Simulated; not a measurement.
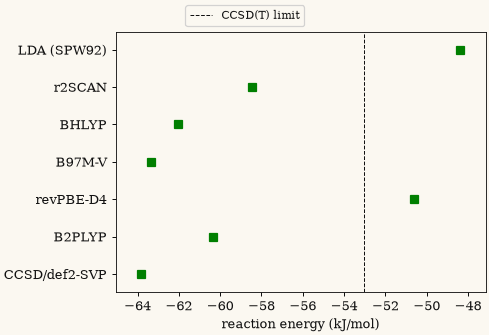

Electronic reaction energy of CH₇GeNO (N[CH2][GeH2][OH]) + CH₄O (CO) → CH₆GeO₂ (C[O][GeH2][OH]) + CH₅N (CN) (SMILES in brackets) at several levels (functionals in def2-TZVPP unless a basis is named), isolated molecules at PBE0-D4 triple-zeta geometries, minima by their frequencies, no zero-point or thermal terms. The line is frozen-core CCSD(T) at the basis limit (MP2 extrapolated from triple and quadruple zeta, plus CCSD(T) less MP2 in a smaller set). B2PLYP holds a correlation term that converges slowly with the basis, so part of the distance to the limit is basis error. No dispersion term is added to r2SCAN, BHLYP and B2PLYP. The distance of CCSD/def2-SVP to the limit includes basis error.

**What range do the values span, the line included?**

From −63.8 kJ/mol (CCSD/def2-SVP) to −48.4 kJ/mol (LDA (SPW92)).

**What do zero-point energy and temperature add?**

Zero-point change 0.3 kJ/mol; at 298.15 K and 1 bar the CCSD(T) limit plus thermal terms gives an enthalpy of reaction of −52.8 and a free energy of −53.9 kJ/mol (harmonic PBE0-D4 modes, ideal gas).

Note: no scalar relativity up to krypton; outer-core shells are correlated without core-valence functions, which makes the correlated values less sure; one conformer of each flexible molecule.
